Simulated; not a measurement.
# ZnH₂: infrared and Raman lines

ZnH₂ in the trigonal space group P3̄m1; a = 2.737 Å and c = 4.312 Å. Zone-centre modes computed with PBEsol by linear response (a plane-wave cutoff of 420 eV and 12 × 12 × 6 k-points), at the computed lattice constants. Each line is drawn with a width of 10 cm⁻¹, chosen for the plot; the lines are those of transverse modes, and the longitudinal ones of polar modes lie higher.

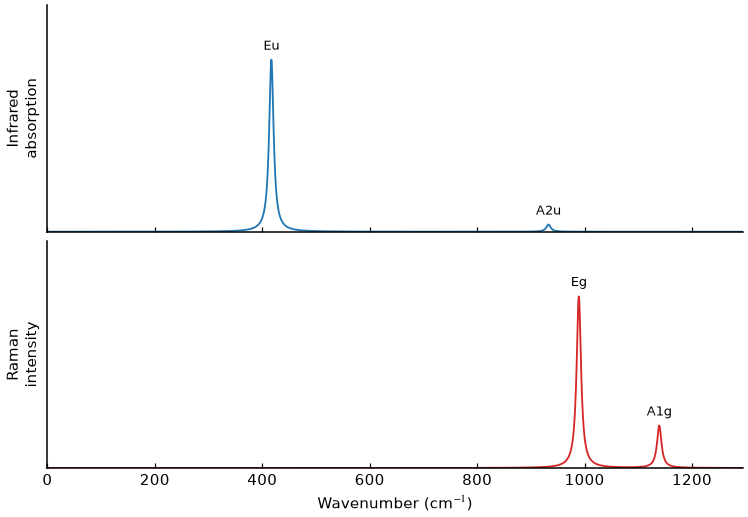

**At which wavenumber is the strongest infrared line?** 417.0 cm⁻¹.

**How many lines does the infrared spectrum show, counting those above 3 % of the strongest?** Two, although there are 6 optical modes at the zone centre.

**Is there a mode that shows in both spectra, and what does that say about the crystal?** No. That fits a crystal with a centre of inversion.

```
frequency (cm⁻¹)  modes  symmetry  infrared (strongest = 100)  Raman (strongest = 100)
           417.0      2        Eu                         100                        0
           932.8      1       A2u                         4.2                        0
           989.3      2        Eg                           0                      100
          1139.0      1       A1g                           0                       25
```

Away from the zone centre this structure has imaginary frequencies with PBEsol, so it isn't stable at this level.

This is a hypothetical crystal: its structure was drawn up for calculations, not measured.

Measured cost: 8 min on 4 threads of Arm Neoverse N1, shared host (DFPT phonons and Raman tensors, PBEsol, ZnH2, 3 atoms, k-mesh 12×12×6, cutoff 420 eV).
